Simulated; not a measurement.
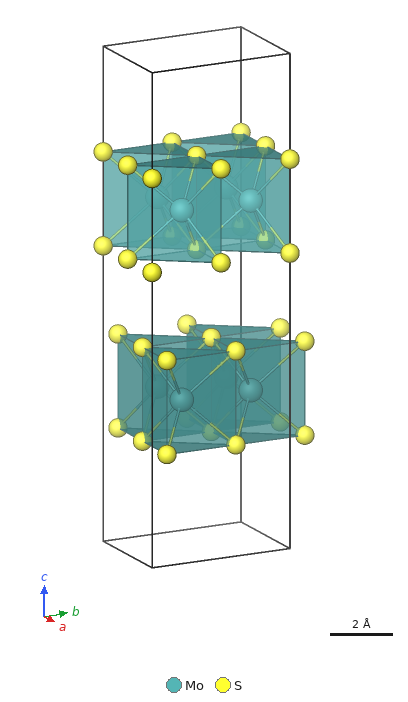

The input geometry (polyhedral view of the 2 × 2 repeat of the cell, with the vacuum cut short, seen slightly off an axis; polyhedra are completed across the faces of the cell).

Single-point calculation of MoS₂

System: MoS₂ (slab, 6 atoms in the cell).
Method: independent-particle optics of PBE with spin-orbit coupling bands, plane waves, PAW.

The geometry comes from this level: r2scan-rvv10.

The input:
```yaml
crystal:
  lattice:
    - [3.1739773808, 0.0, 0.0]
    - [-1.5869886904, 2.7487450428, 0.0]
    - [0.0, 0.0, 43.3800358432]
  atoms:
    - { symbol: Mo, position: [0.3333333333, 0.6666666667, 0.2503467344] }
    - { symbol: S, position: [0.6666666667, 0.3333333333, 0.286179102] }
    - { symbol: S, position: [0.6666666667, 0.3333333333, 0.2144889179] }
    - { symbol: Mo, position: [0.3333333333, 0.6666666667, 0.395111469] }
    - { symbol: S, position: [0.0, 0.0, 0.4309692855] }
    - { symbol: S, position: [0.0, 0.0, 0.3592791014] }
  periodic: [true, true, false]
kpoints:
  mp_grid: { grid: [6, 6, 1] }
hamiltonian:
  xc: pbe
scf:
  occupations: { method: fermi_dirac, width: 0.02 }
  n_extra_bands: 40
magnetization:
  noncollinear: true
  spin_orbit: true
output:
  optics: { e_range: [0, 12], de: 0.05, sigma: 0.1, bands: scf }
  write_density: true
  write_potential: true
  elf: true
  volumetric_format: npy
```

Launch command:
```bash
dft run input.yaml --threads 4 --pin off --max-ram 5529MiB --backend cpu --events-out ev --progress --plain --runs-dir out
```

What the program printed:
```
scf.n_extra_bands = 40 over 52 filled bands (N_el = 52.0): the run solves 92 bands
Engine: dft, x86_64-unknown-linux-gnu
Pseudopotentials: kind: paw_fr
Pseudopotential: Mo, paw_fr, valence charge 14, recommended cutoff 420 eV (normal), Mo.paw#standard-fr
Pseudopotential: S, paw_fr, valence charge 6, recommended cutoff 420 eV (normal), S.paw#standard-fr
Functional definition: PBE
  parameter kappa = 0.804
  parameter beta = 0.06672455060314922
  exchange = pbe_x(kappa = kappa, mu = beta*pi^2/3)
  correlation = pbe_c(beta = beta)
non-collinear run that drives no moment, with spin-orbit: no starting moment large enough to seed its density (crystal.atoms[].spin), no starting occupations that ask for one, no magnetisation constraint and no magnetic field, so the semilocal B_xc is pinned to zero
Crystal: 6 atoms, lattice volume = 378.467 Å³
Basis set: ecut = 420 eV, 7381 PW (Γ)
Bands: 92, of which v1, the nominal top of the filled ones, is band 52 counted from 1 (51 counted from 0)
Symmetry: 12 space group operations + 12 with time reversal
Magnetic group: BNS 164.86 (UNI 1316), of the structure as read, at distance tolerance 7.2e-5 Å
k-points: 7 of 36
Projection manifold: j_resolved (fully-relativistic pseudo-atomic orbitals)
Non-local potential: Mo, projectors of the file, l = 0: 3, l = 1: 4, l = 2: 4, l = 3: 2
Non-local potential: S, projectors of the file, l = 0: 2, l = 1: 4, l = 2: 4
PAW form: soft (Blöchl's): semilocal exchange-correlation on the pseudo side does not see the compensation charge
PAW one-centre angular grid: Mo, 590 points (default); XC on 64 Gauss nodes
PAW one-centre angular grid: S, 110 points (default); XC on 64 Gauss nodes
Initial density: superposition of atomic densities (neutral atoms: chi_scale 0, normalization atom)
Initial wavefunctions: pseudopotential atomic-orbital guess
Functional: x = pbe(κ = 0.804, μ = 0.2195149727645171), c = pbe(β = 0.06672455060314922)
SCF iter   1: F=—  HF=-13530.855444 eV  |F-HF|=—  |Δ(HF+E_count)|=         —  Δρ=4.73e-2  dr2=1.30e1  dr2_m=0.00e0 (ungated)  ethr=3.10e-3  |M|=0.00e0 ∫|m|=0.00e0 μB  |m|>n=0.0e0 m-floor=0.0e0 τ_xc=0.0e0  β_m=0.30  ⟨swp⟩=13.4  Hψ=2661  notcnv=0  defer=142
preconditioner: auto → Resta (q_TF=auto, 1.960 Å⁻¹)  ε∞=1.9  [insulator: Δε(μ)=1.309 eV  Ē_g=12.153 eV  σ=0.020 eV  W_gap=1.00  n_scr=26 (ndim 8)  ℏωp=11.5 eV  f_vac=0.694  D(μ)=0.00/eV (n_scr^D=0)  ε∞_Penn≈1.9  vacuum switching on, ρ_ref=1.1e-2 e/Å³]
spin=Noncollinear: Resta preconditioning applied to the charge; magnetization (m_x, m_y, m_z) channels mix plain (no charge-response kernel on spin).
SCF iter   2: F=—  HF=-13528.397671 eV  |F-HF|=—  |Δ(HF+E_count)|=    2.46e0  Δρ=1.68e-2  dr2=2.19e0  dr2_m=0.00e0 (ungated)  ethr=3.10e-3  |M|=0.00e0 ∫|m|=0.00e0 μB  |m|>n=0.0e0 m-floor=0.0e0 τ_xc=0.0e0  β_m=0.29  ⟨swp⟩=4.4  Hψ=740  notcnv=0  defer=234
SCF iter   3: F=—  HF=-13528.045199 eV  |F-HF|=—  |Δ(HF+E_count)|=   3.52e-1  Δρ=1.28e-2  dr2=5.26e-1  dr2_m=0.00e0 (ungated)  ethr=3.10e-3  |M|=0.00e0 ∫|m|=0.00e0 μB  |m|>n=0.0e0 m-floor=0.0e0 τ_xc=0.0e0  β_m=0.44  ⟨swp⟩=2.0  Hψ=417  notcnv=0  defer=228
SCF iter   4: F=—  HF=-13527.946122 eV  |F-HF|=—  |Δ(HF+E_count)|=   9.91e-2  Δρ=4.34e-3  dr2=3.88e-2  dr2_m=0.00e0 (ungated)  ethr=1.01e-3  |M|=0.00e0 ∫|m|=0.00e0 μB  |m|>n=0.0e0 m-floor=0.0e0 τ_xc=0.0e0  β_m=0.66  ⟨swp⟩=2.9  Hψ=387  notcnv=0  defer=232
SCF iter   5: F=—  HF=-13527.946868 eV  |F-HF|=—  |Δ(HF+E_count)|=   7.47e-4  Δρ=1.61e-3  dr2=2.20e-2  dr2_m=0.00e0 (ungated)  ethr=7.46e-5  |M|=0.00e0 ∫|m|=0.00e0 μB  |m|>n=0.0e0 m-floor=0.0e0 τ_xc=0.0e0  β_m=0.57  ⟨swp⟩=3.6  Hψ=463  notcnv=0  defer=232
SCF iter   6: F=—  HF=-13527.944363 eV  |F-HF|=—  |Δ(HF+E_count)|=   2.51e-3  Δρ=7.82e-4  dr2=1.41e-2  dr2_m=0.00e0 (ungated)  ethr=4.23e-5  |M|=0.00e0 ∫|m|=0.00e0 μB  |m|>n=0.0e0 m-floor=0.0e0 τ_xc=0.0e0  β_m=0.40  ⟨swp⟩=3.9  Hψ=417  notcnv=0  defer=232
SCF iter   7: F=—  HF=-13527.942705 eV  |F-HF|=—  |Δ(HF+E_count)|=   1.66e-3  Δρ=1.82e-4  dr2=1.18e-4  dr2_m=0.00e0 (ungated)  ethr=2.70e-5  |M|=0.00e0 ∫|m|=0.00e0 μB  |m|>n=0.0e0 m-floor=0.0e0 τ_xc=0.0e0  β_m=0.70  ⟨swp⟩=3.0  Hψ=380  notcnv=0  defer=232
SCF iter   8: F=—  HF=-13527.942765 eV  |F-HF|=—  |Δ(HF+E_count)|=   5.93e-5  Δρ=5.20e-5  dr2=2.24e-5  dr2_m=0.00e0 (ungated)  ethr=2.27e-7  |M|=0.00e0 ∫|m|=0.00e0 μB  |m|>n=0.0e0 m-floor=0.0e0 τ_xc=0.0e0  β_m=0.64  ⟨swp⟩=3.6  Hψ=563  notcnv=0  defer=232
SCF iter   9: F=—  HF=-13527.942768 eV  |F-HF|=—  |Δ(HF+E_count)|=   3.40e-6  Δρ=1.29e-5  dr2=1.05e-6  dr2_m=0.00e0 (ungated)  ethr=4.31e-8  |M|=0.00e0 ∫|m|=0.00e0 μB  |m|>n=0.0e0 m-floor=0.0e0 τ_xc=0.0e0  β_m=0.68  ⟨swp⟩=4.0  Hψ=478  notcnv=0  defer=232
SCF iter  10: F=—  HF=-13527.942541 eV  |F-HF|=—  |Δ(HF+E_count)|=   2.27e-4  Δρ=4.01e-6  dr2=6.14e-8  dr2_m=0.00e0 (ungated)  ethr=2.01e-9  |M|=0.00e0 ∫|m|=0.00e0 μB  |m|>n=0.0e0 m-floor=0.0e0 τ_xc=0.0e0  β_m=0.81  ⟨swp⟩=3.3  Hψ=560  notcnv=0  defer=232
SCF iter  11: F=—  HF=-13527.942541 eV  |F-HF|=—  |Δ(HF+E_count)|=   1.98e-8  Δρ=7.97e-7  dr2=5.27e-9  dr2_m=0.00e0 (ungated)  ethr=1.18e-10  |M|=0.00e0 ∫|m|=0.00e0 μB  |m|>n=0.0e0 m-floor=0.0e0 τ_xc=0.0e0  β_m=0.76  ⟨swp⟩=3.4  Hψ=489  notcnv=0  defer=232
SCF iter  12: F=—  HF=-13527.942541 eV  |F-HF|=—  |Δ(HF+E_count)|=   1.48e-9  Δρ=6.85e-7  dr2=4.29e-9  dr2_m=0.00e0 (ungated)  ethr=1.01e-11  |M|=0.00e0 ∫|m|=0.00e0 μB  |m|>n=0.0e0 m-floor=0.0e0 τ_xc=0.0e0  β_m=0.55  ⟨swp⟩=3.6  Hψ=501  notcnv=0  defer=232
SCF iter  13: F=—  HF=-13527.942541 eV  |F-HF|=—  |Δ(HF+E_count)|=  6.91e-10  Δρ=2.24e-7  dr2=3.30e-10  dr2_m=0.00e0 (ungated)  ethr=8.25e-12  |M|=0.00e0 ∫|m|=0.00e0 μB  |m|>n=0.0e0 m-floor=0.0e0 τ_xc=0.0e0  β_m=0.55  ⟨swp⟩=2.3  Hψ=323  notcnv=0  defer=232
SCF iter  14: F=—  HF=-13527.942541 eV  |F-HF|=—  |Δ(HF+E_count)|=  2.00e-10  Δρ=5.89e-8  dr2=1.23e-11  dr2_m=0.00e0 (ungated)  ethr=1.00e-12  |M|=0.00e0 ∫|m|=0.00e0 μB  |m|>n=0.0e0 m-floor=0.0e0 τ_xc=0.0e0  β_m=0.64  ⟨swp⟩=3.4  Hψ=458  notcnv=0  defer=232
SCF iter  15: F=—  HF=-13527.942541 eV  |F-HF|=—  |Δ(HF+E_count)|=  5.82e-11  Δρ=1.89e-8  dr2=1.27e-11  dr2_m=0.00e0 (ungated)  ethr=1.00e-12  |M|=0.00e0 ∫|m|=0.00e0 μB  |m|>n=0.0e0 m-floor=0.0e0 τ_xc=0.0e0  β_m=0.54  ⟨swp⟩=28.1  Hψ=3103  notcnv=0
SCF iter  16: F=-13527.942541 eV  HF=-13527.942541 eV  |F-HF|=1.87e-10  |Δ(HF+E_count)|=  2.36e-11  Δρ=6.38e-9  dr2=1.98e-13  dr2_m=0.00e0 (ungated)  ethr=1.00e-12  |M|=0.00e0 ∫|m|=0.00e0 μB  |m|>n=0.0e0 m-floor=0.0e0 τ_xc=0.0e0  ⟨swp⟩=1.3  Hψ=586  notcnv=0
SCF 1 converged in 16 iterations: F = -13527.942541 eV  dr2 = 1.98e-13
  greatest PAW one-centre occupation: 0.998 electrons in one spin orbital (limit 2), on the Mo atom at site 3 (counted from 0), in its partial waves of l = 0
```

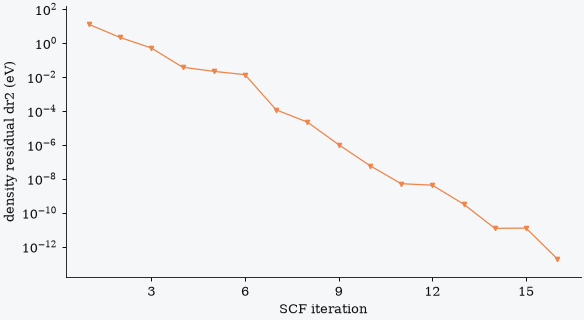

Convergence of the self-consistent field: density residual dr2 against the SCF iteration. The residual falls almost steadily, with no more than small rises.

```
Optics k sum: 0 of 7 k-points
Optics k sum: 1 of 7 k-points
Optics k sum: 2 of 7 k-points
Optics k sum: 3 of 7 k-points
Optics k sum: 4 of 7 k-points
Optics k sum: 5 of 7 k-points
Optics k sum: 6 of 7 k-points
Optics k sum: 7 of 7 k-points
Optics k sum: 0 of 7 k-points
Optics k sum: 1 of 7 k-points
Optics k sum: 2 of 7 k-points
Optics k sum: 3 of 7 k-points
Optics k sum: 4 of 7 k-points
Optics k sum: 5 of 7 k-points
Optics k sum: 6 of 7 k-points
Optics k sum: 7 of 7 k-points
WARN: The output density's exchange-correlation potential varies sharply where the density is thin. Do not read a vacuum level from v_tot or v_xc, or from such a field of the output density. On a cell that repeats whose density bears no net charge and no dipole along the vacuum's axis use v_es (v_loc + v_h of the components); under efield.dipole_correction with no amplitude use v_es + v_field, which holds any external_charges[].barrier, or the levels of the report's work_function block, which leave it out; under a non-zero efield.amplitude the vacuum is tilted and has no level; on a cell that repeats and bears such a dipole with no correction it is tilted too, and efield.dipole_correction with no amplitude gives each side of its ramp a level where efield: is served; in a cell that repeats whose density bears a net charge (total_charge, or a fill off its count) it is curved and has none; of a slab under crystal.periodic whose density bears no net charge use v_es, which has a level on each side, short of where the two are joined; of another it falls or rises all the way out and has none; of a slab beside external_charges read slab_vacuum_level instead, which it has where they leave it neutral. The grid or the basis barely resolves most such structure, and the values can differ between equally converged runs; as a rule a tighter scf.convergence.dr2_threshold does not remove it. Where the density itself ripples (under the LDA too) a higher basis.ecutwfc lessens it. The files hold the spikes' plane waves up to the density's cutoff. Files: v_tot_of_output_density and the like, and their columns of v_z.tsv (output.write_potential); v_xc_of_output_density and the like, and their columns of v_comp_z.tsv (output.write_potential_components). Measured: with its Gaussian average of σ = 0.25 Å subtracted twice, the exchange-correlation potential is over 0.1 eV at 1463 of the grid points where the equally averaged density (valence and model cores) is under 1e-3 e/Å³, and 0.581 eV at the most among them, at an averaged density of 6.2e-4 e/Å³. The input density's (outcome.potential() and, of a run that writes arrays, v_tot and v_xc) is over 0.1 eV, so measured, at 1463 points of its own thin density, 0.581 eV at the most. See output.write_potential in the manual, Limitations
SCF converged after 16 iterations
Magnetization: |M| = 0.0000 μB,  M = (+0.0000, +0.0000, +0.0000) μB
Absolute magnetization: 0.0000 μB (∫|m|)
  site 0: m = (+0.0000, +0.0000, +0.0000) μB, |m| = 0.0000 μB  (R = 0.99 Å)
  site 1: m = (+0.0000, +0.0000, +0.0000) μB, |m| = 0.0000 μB  (R = 0.99 Å)
  site 2: m = (+0.0000, +0.0000, +0.0000) μB, |m| = 0.0000 μB  (R = 0.99 Å)
  site 3: m = (+0.0000, +0.0000, +0.0000) μB, |m| = 0.0000 μB  (R = 0.99 Å)
  site 4: m = (+0.0000, +0.0000, +0.0000) μB, |m| = 0.0000 μB  (R = 0.99 Å)
  site 5: m = (+0.0000, +0.0000, +0.0000) μB, |m| = 0.0000 μB  (R = 0.99 Å)
Free energy (F): -13527.942541 eV
Harris-Foulkes:  -13527.942541 eV  (|F-HF|=1.87e-10)
Internal energy: -13527.942541 eV  (E = F + TS)
E sigma→0 (E₀):  -13527.942541 eV
Fermi energy:    -4.903906 eV
--- Per-component energies (eV) ---
  E_band       = -1153.872411
  E_kinetic    = 1312.184285
  E_local      = -199690.766451  (includes V_loc(G=0)·N_el)
  E_nonlocal   = 397.597766
  E_hartree    = 98971.830490
  E_xc         = -756.999048
  E_vxc        = -809.988935  (∫ρ·V_xc dr)
  E_paw        = -8805.024998  (= ΣΔE_a)
  E_vpaw       = -306.560058  (= ΣTr[D̂ρ^β])
  E_aug_tail   = 0.000085  (compensation charges beyond the density's cutoff)
  E_ewald      = 95043.235329
  E_smearing   = -0.000000  (= −TS)
  E_closure    = 0.000000  (closes the sum)
  Σ components = -13527.942541   (vs F -13527.942541, Δ=0.00e0)
--- Band table (eV; the first three rows and the last of 7) ---
  k-point 0: bands = ["-66.7819", "-66.7819", "-66.7819", "-66.7819", "-42.5139", "-42.5139", "-42.5139", "-42.5139", "-40.0850", "-40.0850", "-40.0850", "-40.0850", "-39.9282", "-39.9282", "-39.9281", "-39.9281", "-20.1471", "-20.1471", "-20.0442", "-20.0442", "-18.8371", "-18.8371", "-18.6705", "-18.6705", "-11.8377", "-11.8377", "-11.4078", "-11.4078", "-8.6332", "-8.6332", "-8.6268", "-8.6268", "-8.5706", "-8.5706", "-8.5614", "-8.5614", "-8.1850", "-8.1850", "-7.5183", "-7.5183", "-7.5144", "-7.5144", "-7.4334", "-7.4334", "-7.4291", "-7.4291", "-7.2558", "-7.2558", "-6.1102", "-6.1102", "-5.5046", "-5.5046", "-3.2356", "-3.2356", "-3.1753", "-3.1753", "-3.1570", "-3.1570", "-3.0960", "-3.0960", "-2.9051", "-2.9051", "-2.9050", "-2.9050", "-2.8682", "-2.8682", "-2.8671", "-2.8671", "-0.4476 (-0.4509°)", "-0.4476 (-0.4509°)", "-0.4337 (-0.4375°)", "-0.4337 (-0.4375°)", "0.2512", "0.2512", "0.3005", "0.3005", "0.5695", "0.5695", "0.5705", "0.5705", "1.8875", "1.8875", "1.8947", "1.8947", "2.9833", "2.9833", "3.1618", "3.1618", "3.3762", "3.3762", "3.7236", "3.7236"]
  k-point 1: bands = ["-66.7722", "-66.7722", "-66.7722", "-66.7722", "-42.5406", "-42.5406", "-42.5405", "-42.5405", "-40.1003", "-40.1003", "-40.1002", "-40.1002", "-39.9875", "-39.9875", "-39.9875", "-39.9875", "-19.7471", "-19.7471", "-19.6471", "-19.6471", "-18.6656", "-18.6656", "-18.5192", "-18.5192", "-11.4234", "-11.4234", "-11.0092", "-11.0092", "-9.3568", "-9.3568", "-9.3451", "-9.3451", "-9.0707", "-9.0707", "-8.7110", "-8.7110", "-8.1950", "-8.1950", "-8.1806", "-8.1806", "-8.0317", "-8.0317", "-8.0143", "-8.0143", "-7.2480", "-7.2480", "-6.8007", "-6.8007", "-6.3153", "-6.3153", "-6.0271", "-6.0271", "-3.7271", "-3.7271", "-3.4932", "-3.4932", "-3.3753", "-3.3753", "-3.3209", "-3.3209", "-3.2492", "-3.2492", "-3.1337", "-3.1337", "-2.5904", "-2.5904", "-2.5161", "-2.5161", "0.1281 (0.1241°)", "0.1281 (0.1241°)", "0.1322 (0.1281°)", "0.1322 (0.1281°)", "1.0475", "1.0475", "1.0536", "1.0536", "1.7834", "1.7834", "1.9007", "1.9007", "2.4445", "2.4445", "2.4481", "2.4481", "3.3565", "3.3565", "3.7238", "3.7238", "3.9525", "3.9525", "4.0437", "4.0437"]
  k-point 2: bands = ["-66.7527", "-66.7527", "-66.7527", "-66.7527", "-42.5980", "-42.5980", "-42.5979", "-42.5979", "-40.1837", "-40.1837", "-40.1836", "-40.1836", "-40.0443", "-40.0443", "-40.0443", "-40.0443", "-18.8119", "-18.8119", "-18.7325", "-18.7325", "-18.2706", "-18.2706", "-18.1792", "-18.1792", "-11.3249", "-11.3249", "-11.1770", "-11.1770", "-10.2922", "-10.2922", "-10.0875", "-10.0875", "-9.8829", "-9.8829", "-9.7909", "-9.7909", "-8.8414", "-8.8414", "-8.8145", "-8.8145", "-7.8272", "-7.8272", "-7.3791", "-7.3791", "-7.3519", "-7.3519", "-7.2880", "-7.2880", "-6.9658", "-6.9658", "-6.8059", "-6.8059", "-3.7728", "-3.7728", "-3.7417", "-3.7417", "-3.6614", "-3.6614", "-3.3996", "-3.3996", "-2.6416", "-2.6416", "-2.2814", "-2.2814", "-1.8738", "-1.8738", "-1.7384", "-1.7384", "1.3521 (1.3519°)", "1.3521 (1.3519°)", "1.3811 (1.3807°)", "1.3811 (1.3807°)", "1.5881 (1.5880°)", "1.5881 (1.5880°)", "2.0436 (2.0413°?)", "2.0436 (2.0413°?)", "2.1838 (2.1784°?)", "2.1838 (2.1784°?)", "2.3684", "2.3684", "2.5103", "2.5103", "2.7072", "2.7072", "3.0645", "3.0645", "3.3991", "3.3991", "4.0504", "4.0504", "4.1328", "4.1328"]
  k-point 6: bands = ["-66.7380", "-66.7380", "-66.7380", "-66.7380", "-42.6510", "-42.6510", "-42.6264", "-42.6264", "-40.2423", "-40.2423", "-40.1917", "-40.1917", "-40.1268", "-40.1268", "-40.1107", "-40.1107", "-17.9623", "-17.9623", "-17.8995", "-17.8995", "-17.8544", "-17.8544", "-17.8490", "-17.8490", "-11.4142", "-11.4142", "-11.4075", "-11.4075", "-10.6261", "-10.6261", "-10.5115", "-10.5115", "-10.1080", "-10.1080", "-10.0510", "-10.0510", "-9.5190", "-9.5190", "-9.4997", "-9.4997", "-8.9266", "-8.9266", "-8.7366", "-8.7366", "-8.1242", "-8.1242", "-8.1004", "-8.1004", "-6.0355", "-6.0355", "-5.8872", "-5.8872", "-4.2793", "-4.2793", "-4.2707", "-4.2707", "-2.9246", "-2.9246", "-2.9121", "-2.9121", "-2.3531", "-2.3531", "-2.2323", "-2.2323", "-1.0555", "-1.0555", "-0.9720", "-0.9720", "1.0662", "1.0662", "1.2952", "1.2952", "1.4152", "1.4152", "2.1210", "2.1210", "3.2807", "3.2807", "4.5688", "4.5688", "4.6000", "4.6000", "4.8859 (4.8859°)", "4.8859 (4.8859°)", "5.4742", "5.4742", "5.4758", "5.4758", "5.6087", "5.6087", "5.6269", "5.6269"]
  ° read free of the cell's end (the report's vacuum.weakly_bound_levels)
  °? not known for the slab's own: over its row's bound_up_to_ev there, or no deeper under its free states than its continued_xc_part_ev in size
```

Key numbers:

| quantity | value |
| --- | --- |
| outcome | converged |
| electrons treated | 52 |
| free energy | −13527.9425 eV |
| Fermi energy | −4.904 eV |
| gap on the k-point mesh | 1.23 eV |
| net moment of the cell | 0.00 μB |
| integrated absolute moment | 0.00 μB |
| hardware | 4 threads of Intel Xeon (Granite Rapids), 192 GiB of memory available, shared host |
| wall time | 78 s (CPU time 3.9 min) |
| peak memory | 2 GiB |

Notes:

Notes on the run: the exchange-correlation potential is rough where the density is thin.
